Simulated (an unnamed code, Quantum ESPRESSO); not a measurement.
# Al(111) under a row of overlayers, part 3 of 7

Aim: how a monolayer of each of several elements shifts the work function of Al(111).

Quantum ESPRESSO 7.5; plane-wave DFT, PBE, GBRV ultrasoft pseudopotentials; geometry by the unnamed code with PAW datasets.

So far. Step 3 (SCF with pw.x, clean face): Inside the slab this potential holds the local part of the pseudopotentials, which can be repulsive at the nuclei; only its value in the vacuum has a meaning of its own. Step 4 (Projected density of states, clean face): The atomic orbitals miss 1.6 % of the occupied states; for empty states the projections can miss much more.

### 5. Geometry from the unnamed code, N overlayer

Level of this step: plane-wave DFT, PBE, unnamed-code PAW (unnamed code).

System of this step: Al(111), 5 layers, one monolayer of N on fcc sites. The cell holds 6 atoms: 5 Al and 1 N. Cell: a = 2.864 Å, b = 2.864 Å, c = 28.353 Å, α = 90.0°, β = 90.0°, γ = 60.0°. It derives from Al. Vacuum lies along c.

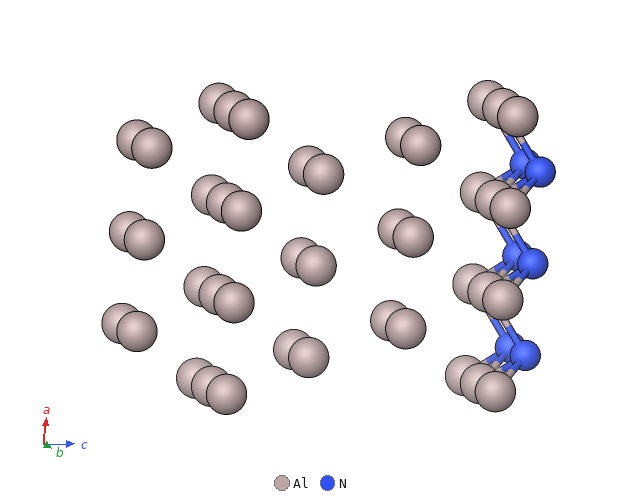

The cell of this step (aluminium light grey, nitrogen blue). Bonds to atoms that aren't drawn are left out. 3×2×1 cells are drawn. Some periodic images of atoms are drawn too.

Contents of input.yaml:

```yaml
crystal:
  lattice:
    - [2.8637824638, 0.0, 0.0]
    - [1.4318912319, 2.4801083646, 0.0]
    - [0.0, 0.0, 28.3530743609]
  atoms:
    - { symbol: Al, position: [0.6666666667, 0.6666666667, 0.2927372141] }
    - { symbol: Al, position: [0.0, 0.0, 0.3752068807] }
    - { symbol: Al, position: [0.3333333333, 0.3333333333, 0.4576765474] }
    - { symbol: Al, position: [0.6666666667, 0.6666666667, 0.540146214] }
    - { symbol: Al, position: [0.0, 0.0, 0.6226158806] }
    - { symbol: "N", position: [0.3333333333, 0.3333333333, 0.6570402925] }
kpoints:
  mp_grid: { grid: [12, 12, 1] }
hamiltonian:
  xc: pbe
scf:
  occupations: { method: fermi_dirac, width: 0.1 }
  convergence: { dr2_threshold: 1.0e-08 }
efield:
  axis: 3
  dipole_correction: true
  ramp_position: 0.97
  ramp_width: 0.04
relax:
  f_tol: 0.01
  constraints: [{ sites: [0, 1, 2] }]
output:
  write_potential: true
  write_density: true
  volumetric_format: npy
```

Command:

```sh
$ dft run input.yaml --threads 2 --pin off --max-ram 4096MiB --backend cpu --events-out ev --progress --plain --runs-dir out
```

Numbers of over 12 decimals in the logs are rounded to 6 here.

Log:

```text
[...]
Crystal: 6 atoms, lattice volume = 201.377 Å³
Basis set: ecut = 420 eV, 3959 PW (Γ), exchange–correlation on 40×40×384 points (8 copies of the dense FFT grid, shifted against one another)
Bands: 16, of which v1, the nominal top of the filled ones, is band 10 counted from 1 (9 counted from 0)
Symmetry: 6 space group operations
[...]
F+E_penalty+E_count = -3071.59116014 eV   max|allowed force component| = 1.468e-3 eV/Å
  atoms:
    - { symbol: Al, position: [0.666667, 0.666667, 0.292737] }
    - { symbol: Al, position: [0.0, 0.0, 0.375207] }
    - { symbol: Al, position: [0.333333, 0.333333, 0.4576765474] }
    - { symbol: Al, position: [0.666667, 0.666667, 0.540106] }
    - { symbol: Al, position: [0, 0, 0.648636] }
    - { symbol: N, position: [0.333333, 0.333333, 0.657041] }
[key lines of the parts left out:]
SCF converged after 6 iterations
Free energy (F): -3071.591160 eV
Fermi energy:    0.767967 eV
Dipole field:    D = -0.047517 V/Å  (p = -0.052881 e·Å, saw-weighted, corrected)
Work function:   Φ+ = 5.3542 eV   Φ− = 4.0070 eV
```

It took 20 s on 2 threads of Arm Neoverse V2, shared host; peak memory 0.38 GiB.

Relaxation path:

| step | energy less that of the first step (eV) | largest force component (eV/Å) |
| --- | --- | --- |
| 1 | 0.0000 | 3.4662 |
| 2 | -0.3677 | 2.8366 |
| 3 | -1.0910 | 1.0453 |
| 4 | -1.1835 | 0.3508 |
| 5 | -1.2019 | 0.1054 |
| 6 | -1.2039 | 0.0179 |
| 7 | -1.2040 | 0.0018 |
| 8 | -1.2040 | 0.0015 |

Forces are held to the 6 operations that the run works with; a distortion that breaks them can't arise in this run.

The atoms that moved most (Å):

| atom | dx | dy | dz | length |
| --- | --- | --- | --- | --- |
| Al5 | 0.000 | 0.000 | 0.738 | 0.738 |

The relaxed structure:

```xyz
6
Lattice="2.8638 0.0000 0.0000 1.4319 2.4801 0.0000 0.0000 0.0000 28.3531" Properties=species:S:1:pos:R:3
Al    2.8638    1.6534    8.3000
Al    0.0000    0.0000   10.6383
Al    1.4319    0.8267   12.9765
Al    2.8638    1.6534   15.3137
Al    0.0000    0.0000   18.3908
N     1.4319    0.8267   18.6291
```

The relaxation lowers the energy by 201 meV an atom. Held were the atoms numbered 1, 2 and 3; the forces quoted are those on the free ones.

Numbers from this step:

- free energy: -3071.5912 eV
- energy at zero smearing: -3071.5599 eV
- smearing term TS: 0.06252 eV
- Fermi energy: 0.7680 eV
- work function of the upper face: 5.354 eV
- work function of the lower face: 4.007 eV
- dipole along the normal: -0.05288 e·Å

### 6. Ground state, N overlayer

Level of this step: plane-wave DFT, PBE, GBRV ultrasoft pseudopotentials (Quantum ESPRESSO 7.5).

Contents of N.esm.in:

```
&control
  prefix = 'N.esm'
  outdir = './out'
  pseudo_dir = './pseudo'
  calculation = 'scf'
  tprnfor = .true.
/
&system
  ibrav = 0
  nat = 6
  ntyp = 2
  ecutwfc = 40
  ecutrho = 200
  occupations = 'smearing'
  smearing = 'mv'
  degauss = 0.02
  assume_isolated = 'esm'
  esm_bc = 'bc1'
/
&electrons
  conv_thr = 1e-07
  mixing_beta = 0.4
  electron_maxstep = 120
  mixing_mode = 'local-TF'
/
ATOMIC_SPECIES
  Al  26.9815  al_pbe_v1.uspp.F.UPF
  N   14.0070  n_pbe_v1.2.uspp.F.UPF
CELL_PARAMETERS angstrom
  2.86378246382125 0.00000000000000 0.00000000000000
  1.43189123191063 2.48010836458159 0.00000000000000
  0.00000000000000 0.00000000000000 28.35307436090000
ATOMIC_POSITIONS crystal
  Al  0.666666666667 0.666666666667 -0.182151840716
  Al  0.000000000000 0.000000000000 -0.099682174116
  Al  0.333333333333 0.333333333333 -0.017212507416
  Al  0.666666666667 0.666666666667 0.065216560977
  Al  -0.000000000000 0.000000000000 0.173746545412
  N   0.333333333333 0.333333333333 0.182151840716
K_POINTS automatic
  12 12 1 0 0 0
```

Command:

```sh
$ OMP_NUM_THREADS=1 mpirun -n 2 pw.x -nk 2 -in N.esm.in > N.esm.out
```

Log:

```text
[banner, memory and clock lines left out]
Program PWSCF v.7.5 starts

          URL

     Message from routine setup:
     using ibrav=0 with symmetry is DISCOURAGED, use correct ibrav instead

     G-vector sticks info

     bravais-lattice index     =            0
     lattice parameter (alat)  =       5.4118  a.u.
     unit-cell volume          =    1358.9624 (a.u.)^3
     number of atoms/cell      =            6
     number of atomic types    =            2
     number of electrons       =        20.00
     number of Kohn-Sham states=           14
     kinetic-energy cutoff     =      40.0000  Ry
     charge density cutoff     =     200.0000  Ry
     scf convergence threshold =      1.0E-07
     mixing beta               =       0.4000
     number of iterations used =            8  local-TF  mixing
     Exchange-correlation= SLA  PW   PBE  PBE
                           (   1   4   3   4   0   0   0)

     Effective Screening Medium Method
     Boundary Conditions: Vacuum-Slab-Vacuum
     total charge in unit cell        =   0.0000
     grid points for fit at edges     =        4

     celldm(1)=   5.411765  celldm(2)=   0.000000  celldm(3)=   0.000000
     celldm(4)=   0.000000  celldm(5)=   0.000000  celldm(6)=   0.000000

     crystal axes: (cart. coord. in units of alat)
               a(1) = (   1.000000   0.000000   0.000000 )
               a(2) = (   0.500000   0.866025   0.000000 )
               a(3) = (   0.000000   0.000000   9.900568 )

     reciprocal axes: (cart. coord. in units 2 pi/alat)
               b(1) = (  1.000000 -0.577350  0.000000 )
               b(2) = (  0.000000  1.154701  0.000000 )
               b(3) = (  0.000000  0.000000  0.101004 )

     PseudoPot. # 1 for Al read from file:
     ./pseudo/al_pbe_v1.uspp.F.UPF
     Pseudo is Ultrasoft + core correction, Zval =  3.0
     Generated by new atomic code, or converted to UPF format
     Using radial grid of  893 points,  3 beta functions with:
                l(1) =   0
                l(2) =   1
                l(3) =   2
     Q(r) pseudized with  8 coefficients,  rinner =    0.900   0.900   0.900
                                                       0.900   0.900

     PseudoPot. # 2 for N  read from file:
     ./pseudo/n_pbe_v1.2.uspp.F.UPF
     Pseudo is Ultrasoft + core correction, Zval =  5.0
     Generated by new atomic code, or converted to UPF format
     Using radial grid of  729 points,  4 beta functions with:
                l(1) =   0
                l(2) =   0
                l(3) =   1
                l(4) =   1
     Q(r) pseudized with  8 coefficients,  rinner =    0.900   0.900   0.900

     atomic species   valence    mass     pseudopotential
     Al                3.00    26.98150     Al( 1.00)
     N                 5.00    14.00700     N ( 1.00)

      6 Sym. Ops. (no inversion) found

   Cartesian axes

     site n.     atom                  positions (alat units)
         1        Al     tau(   1) = (   1.0000000   0.5773503  -1.8034068  )
         2        Al     tau(   2) = (   0.0000000   0.0000000  -0.9869102  )
         3        Al     tau(   3) = (   0.5000000   0.2886751  -0.1704136  )
         4        Al     tau(   4) = (   1.0000000   0.5773503   0.6456810  )
         5        Al     tau(   5) = (   0.0000000   0.0000000   1.7201896  )
         6        N      tau(   6) = (   0.5000000   0.2886751   1.8034068  )

     number of k points=    19  Marzari-Vanderbilt smearing, width (Ry)=  0.0200
                       cart. coord. in units 2pi/alat
        k(    1) = (   0.0000000   0.0000000   0.0000000), wk =   0.0138889
        k(    2) = (   0.0000000   0.0962250   0.0000000), wk =   0.0833333
        k(    3) = (   0.0000000   0.1924501   0.0000000), wk =   0.0833333
        k(    4) = (   0.0000000   0.2886751   0.0000000), wk =   0.0833333
        k(    5) = (   0.0000000   0.3849002   0.0000000), wk =   0.0833333
        k(    6) = (   0.0000000   0.4811252   0.0000000), wk =   0.0833333
        k(    7) = (   0.0000000  -0.5773503   0.0000000), wk =   0.0416667
        k(    8) = (   0.0833333   0.1443376   0.0000000), wk =   0.0833333
        k(    9) = (   0.0833333   0.2405626   0.0000000), wk =   0.1666667
        k(   10) = (   0.0833333   0.3367877   0.0000000), wk =   0.1666667
        k(   11) = (   0.0833333   0.4330127   0.0000000), wk =   0.1666667
        k(   12) = (   0.0833333  -0.6254628   0.0000000), wk =   0.1666667
        k(   13) = (   0.1666667   0.2886751   0.0000000), wk =   0.0833333
        k(   14) = (   0.1666667   0.3849002   0.0000000), wk =   0.1666667
        k(   15) = (   0.1666667  -0.6735753   0.0000000), wk =   0.1666667
        k(   16) = (   0.1666667  -0.5773503   0.0000000), wk =   0.0833333
        k(   17) = (   0.2500000  -0.7216878   0.0000000), wk =   0.0833333
        k(   18) = (   0.2500000  -0.6254628   0.0000000), wk =   0.1666667
        k(   19) = (   0.3333333  -0.5773503   0.0000000), wk =   0.0277778

     Dense  grid:    64777 G-vectors     FFT dimensions: (  25,  25, 243)

     Smooth grid:    46307 G-vectors     FFT dimensions: (  24,  24, 216)

     Initial potential from superposition of free atoms

     starting charge      19.9877, renormalised to      20.0000

     negative rho (up, down):  1.841E-04 0.000E+00
     Starting wfcs are   24 randomized atomic wfcs

     Self-consistent Calculation

     iteration #  1     ecut=    40.00 Ry     beta= 0.40
     Davidson diagonalization with overlap
     ethr =  1.00E-02,  avg # of iterations =  4.1

     negative rho (up, down):  8.538E-07 0.000E+00

     total energy              =     -53.61753904 Ry
     estimated scf accuracy    <       1.42319966 Ry

     iteration #  2     ecut=    40.00 Ry     beta= 0.40
     Davidson diagonalization with overlap
     ethr =  7.12E-03,  avg # of iterations =  1.0

     negative rho (up, down):  3.789E-05 0.000E+00

     total energy              =     -53.33845894 Ry
     estimated scf accuracy    <       0.78690234 Ry

     iteration #  3     ecut=    40.00 Ry     beta= 0.40
     Davidson diagonalization with overlap
     ethr =  3.93E-03,  avg # of iterations =  4.3

     negative rho (up, down):  3.593E-08 0.000E+00

     total energy              =     -53.55980532 Ry
     estimated scf accuracy    <       0.22622606 Ry

     iteration #  4     ecut=    40.00 Ry     beta= 0.40
     Davidson diagonalization with overlap
     ethr =  1.13E-03,  avg # of iterations =  4.7

     negative rho (up, down):  3.155E-08 0.000E+00

     total energy              =     -53.72005032 Ry
[...]
estimated scf accuracy    <       0.00000636 Ry

     iteration # 31     ecut=    40.00 Ry     beta= 0.40
     Davidson diagonalization with overlap
     ethr =  3.18E-08,  avg # of iterations =  6.0

     negative rho (up, down):  3.964E-04 0.000E+00

     total energy              =     -53.68148709 Ry
     estimated scf accuracy    <       0.00000215 Ry

     iteration # 32     ecut=    40.00 Ry     beta= 0.40
     Davidson diagonalization with overlap
     ethr =  1.07E-08,  avg # of iterations =  5.2

     negative rho (up, down):  3.501E-04 0.000E+00

     total energy              =     -53.68148164 Ry
     estimated scf accuracy    <       0.00000394 Ry

     iteration # 33     ecut=    40.00 Ry     beta= 0.40
     Davidson diagonalization with overlap
     ethr =  1.07E-08,  avg # of iterations =  3.0

     negative rho (up, down):  3.476E-04 0.000E+00

     total energy              =     -53.68147810 Ry
     estimated scf accuracy    <       0.00000104 Ry

     iteration # 34     ecut=    40.00 Ry     beta= 0.40
     Davidson diagonalization with overlap
     ethr =  5.20E-09,  avg # of iterations =  2.8

     negative rho (up, down):  3.472E-04 0.000E+00

     total energy              =     -53.68147722 Ry
     estimated scf accuracy    <       0.00000057 Ry

     iteration # 35     ecut=    40.00 Ry     beta= 0.40
     Davidson diagonalization with overlap
     ethr =  2.84E-09,  avg # of iterations =  4.6

     negative rho (up, down):  3.472E-04 0.000E+00

     total energy              =     -53.68147739 Ry
     estimated scf accuracy    <       0.00000037 Ry

     iteration # 36     ecut=    40.00 Ry     beta= 0.40
     Davidson diagonalization with overlap
     ethr =  1.84E-09,  avg # of iterations =  2.5

     negative rho (up, down):  3.467E-04 0.000E+00

     total energy              =     -53.68147640 Ry
     estimated scf accuracy    <       0.00000037 Ry

     iteration # 37     ecut=    40.00 Ry     beta= 0.40
     Davidson diagonalization with overlap
     ethr =  1.84E-09,  avg # of iterations =  2.5

     negative rho (up, down):  3.463E-04 0.000E+00

     total energy              =     -53.68147532 Ry
     estimated scf accuracy    <       0.00000013 Ry

     iteration # 38     ecut=    40.00 Ry     beta= 0.40
     Davidson diagonalization with overlap
     ethr =  6.65E-10,  avg # of iterations =  8.4

     negative rho (up, down):  3.508E-04 0.000E+00

     total energy              =     -53.68147722 Ry
     estimated scf accuracy    <       0.00000021 Ry

     iteration # 39     ecut=    40.00 Ry     beta= 0.40
     Davidson diagonalization with overlap
     ethr =  6.65E-10,  avg # of iterations =  3.3

     negative rho (up, down):  3.499E-04 0.000E+00

     End of self-consistent calculation

          k = 0.0000 0.0000 0.0000 (  5891 PWs)   bands (ev):

   -20.3127 -15.4473 -14.4440 -12.8410 -10.8119  -9.1019  -7.5774  -6.0520
    -6.0520  -5.0688  -2.6156  -1.0877  -0.4149   0.3006

          k = 0.0000 0.0962 0.0000 (  5911 PWs)   bands (ev):

   -20.2116 -15.2804 -14.2781 -12.6767 -10.6523  -8.9627  -7.4423  -6.4543
    -6.1155  -4.9033  -2.4452  -0.9116  -0.2414   0.4519

          k = 0.0000 0.1925 0.0000 (  5863 PWs)   bands (ev):

   -19.9194 -14.7808 -13.7814 -12.1855 -10.1783  -8.5568  -7.4522  -6.9912
    -6.2829  -4.4601  -1.9994  -0.4304   0.2201   0.6122

          k = 0.0000 0.2887 0.0000 (  5837 PWs)   bands (ev):

   -19.4741 -13.9515 -12.9575 -11.3732  -9.4335  -8.6062  -7.8697  -6.4987
    -6.3360  -3.8191  -2.4033  -1.4395  -1.1366   0.0827

          k = 0.0000 0.3849 0.0000 (  5798 PWs)   bands (ev):

   -18.9547 -12.7980 -11.8136 -10.2871  -9.7839  -8.2710  -7.0632  -6.7016
    -5.5170  -4.9903  -4.0827  -2.6567  -2.5609  -0.5905

          k = 0.0000 0.4811 0.0000 (  5750 PWs)   bands (ev):

   -18.5041 -11.3306 -10.7227 -10.3228  -8.7952  -7.5470  -7.0442  -6.8429
    -6.5104  -6.0193  -4.8582  -4.1250  -2.8616  -1.5079

          k = 0.0000-0.5774 0.0000 (  5748 PWs)   bands (ev):

   -18.3178 -11.0272  -9.5780  -9.5256  -8.6343  -8.5794  -7.2896  -6.8932
    -6.7031  -6.3233  -4.9147  -4.5532  -2.8946  -2.3191

          k = 0.0833 0.1443 0.0000 (  5863 PWs)   bands (ev):

   -20.0148 -14.9472 -13.9468 -12.3490 -10.3353  -8.6895  -7.2423  -7.0241
    -6.2631  -4.6028  -2.1360  -0.5775   0.0929   0.7327

          k = 0.0833 0.2406 0.0000 (  5829 PWs)   bands (ev):

   -19.6450 -14.2827 -13.2864 -11.6969  -9.7165  -8.2505  -8.0146  -6.6045
    -6.5271  -4.0453  -1.6814  -0.7028  -0.0385   0.1907

          k = 0.0833 0.3368 0.0000 (  5813 PWs)   bands (ev):

   -19.1585 -13.2912 -12.3021 -10.7329  -9.3373  -8.6678  -7.3928  -6.8235
    -5.8110  -3.8445  -3.0801  -2.5584  -1.2865  -0.6440

          k = 0.0833 0.4330 0.0000 (  5776 PWs)   bands (ev):

   -18.6629 -11.9797 -11.0096 -10.2759  -9.4029  -7.5814  -7.0591  -6.6017
    -6.1591  -5.2087  -4.6244  -3.6281  -2.1742  -1.5605

          k = 0.0833-0.6255 0.0000 (  5760 PWs)   bands (ev):

   -18.3303 -10.8635 -10.3509  -9.3838  -8.4457  -7.9415  -7.4014  -7.1897
    -6.4511  -5.9137  -5.3018  -3.7541  -3.3240  -1.6265

          k = 0.1667 0.2887 0.0000 (  5819 PWs)   bands (ev):

   -19.2312 -13.4560 -12.4655 -10.8907  -9.1630  -8.7040  -7.5071  -7.0066
    -5.9340  -3.4507  -2.1377  -1.7677  -1.1171  -0.9247

          k = 0.1667 0.3849 0.0000 (  5802 PWs)   bands (ev):

   -18.7568 -12.3062 -11.3270  -9.9391  -9.6070  -7.8338  -7.5032  -6.7363
    -5.1117  -4.5413  -3.6318  -2.9428  -2.2557  -2.0890

          k = 0.1667-0.6736 0.0000 (  5790 PWs)   bands (ev):

   -18.3550 -10.8459 -10.4417  -9.8489  -8.3277  -7.8540  -7.0795  -6.6672
    -6.1327  -5.6312  -4.4361  -3.7570  -3.2733  -2.4879

          k = 0.1667-0.5774 0.0000 (  5790 PWs)   bands (ev):

   -18.1922 -10.6736  -9.0994  -9.0446  -8.1805  -8.1027  -7.9637  -6.8368
    -6.2836  -6.0569  -4.5257  -4.2499  -3.3108  -2.3763

          k = 0.2500-0.7217 0.0000 (  5801 PWs)   bands (ev):

   -18.3671 -11.0047 -10.1943  -9.9590  -8.4685  -8.2688  -6.8085  -6.0209
    -5.3661  -5.1736  -4.4165  -4.1818  -3.6912  -2.9277

          k = 0.2500-0.6255 0.0000 (  5797 PWs)   bands (ev):

   -18.1194 -10.2501  -9.3883  -8.7984  -8.4277  -7.4967  -7.0289  -6.4715
    -6.0590  -5.6402  -5.0483  -4.8889  -4.0371  -3.0150

          k = 0.3333-0.5774 0.0000 (  5772 PWs)   bands (ev):

   -18.0311  -9.8595  -9.4642  -7.7034  -7.6171  -7.6157  -6.8268  -6.7703
    -6.6519  -5.9330  -5.3967  -5.2457  -4.3792  -3.0427

     the Fermi energy is    -4.6735 ev

!    total energy              =     -53.68147814 Ry
     estimated scf accuracy    <       0.00000006 Ry
     smearing contrib. (-TS)   =       0.00062201 Ry
     internal energy E=F+TS    =     -53.68210015 Ry

     The total energy is F=E-TS. E is the sum of the following terms:
     one-electron contribution =    1674.23590247 Ry
     hartree contribution      =    -835.10845219 Ry
     xc contribution           =     -27.08891661 Ry
     ewald contribution        =    -865.72063382 Ry

     convergence has been achieved in  39 iterations

     negative rho (up, down):  3.499E-04 0.000E+00

     Forces acting on atoms (cartesian axes, Ry/au):

     atom    1 type  1   force =     0.00000000    0.00000000    0.00102704
     atom    2 type  1   force =     0.00000000    0.00000000    0.00561561
     atom    3 type  1   force =     0.00000000    0.00000000   -0.00581746
     atom    4 type  1   force =    -0.00000000   -0.00000000   -0.00065230
     atom    5 type  1   force =     0.00000000    0.00000000   -0.00151225
     atom    6 type  2   force =     0.00000000    0.00000000    0.00131299

     Total force =     0.008418     Total SCF correction =     0.000347

     XML data file, charge density, pseudopotentials, collected wavefunctions

Note: The following floating-point exceptions are signalling: IEEE_DIVIDE_BY_ZERO IEEE_UNDERFLOW_FLAG
Note: The following floating-point exceptions are signalling: IEEE_DIVIDE_BY_ZERO IEEE_UNDERFLOW_FLAG
```

This step gave:

| Property | Result |
| --- | --- |
| free energy | -730.3737 eV |
| Fermi energy | -4.673 eV |
| vacuum line at the lower end of the cell, over the Fermi level | 3.992 eV |
| vacuum line at the upper end of the cell, over the Fermi level | 5.355 eV |

The potential energy, planar mean oscillates, so the rows of the table below give means over windows of 2.34 Å about each position, cut where the curve ends. Its maxima inside the range that stand out by 2 % of the span (Å: eV): -4.0: -0.489, -1.6: -0.430, 0.7: -0.505, 3.4: 2.14. Its minima: -5.1: -14.1, -2.8: -14.2, -0.5: -14.2, 1.9: -14.1, 5.1: -21.4.

Electrostatic potential energy of an electron; zero at the Fermi level. Potential energy, planar mean against z; means over each step:

| z (Å) | potential energy, planar mean (eV) |
| --- | --- |
| -12.95 | 3.99 |
| -10.61 | 3.99 |
| -8.27 | 3.92 |
| -5.93 | -4.44 |
| -3.59 | -6.76 |
| -1.25 | -6.75 |
| 1.09 | -6.73 |
| 3.43 | -1.64 |
| 5.77 | -5.37 |
| 8.11 | 5.33 |
| 10.45 | 5.35 |
| 12.79 | 5.35 |

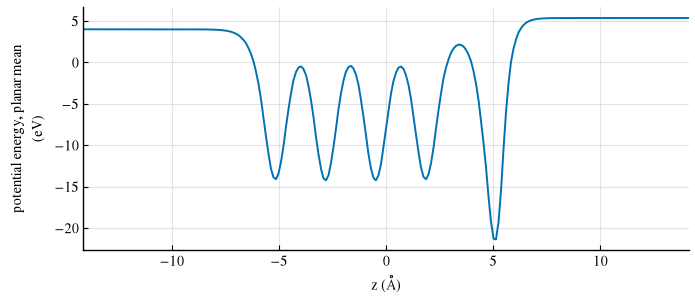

Potential energy, planar mean against z.

The covered face stands at 5.35 eV against 4.10 eV when clean.

Inside the slab this potential holds the local part of the pseudopotentials, which can be repulsive at the nuclei; only its value in the vacuum has a meaning of its own.

(Part 3 of 7 ends here.)

[Logs are printed without paths, hosts, clocks, repeated set-up lines and the standing remarks that a program may print on its own settings, such as how far it seeks lower states.]

[Hosts, paths, dates, database ids (printed as entryN), source tags and the programs' standing remarks are cut or masked in the printed files.]

[Maps of the electrostatic potential energy from the unnamed code leave out the sawtooth potential of an applied field or a dipole correction, so their vacuum need not be flat; planar profiles and work functions include it.]
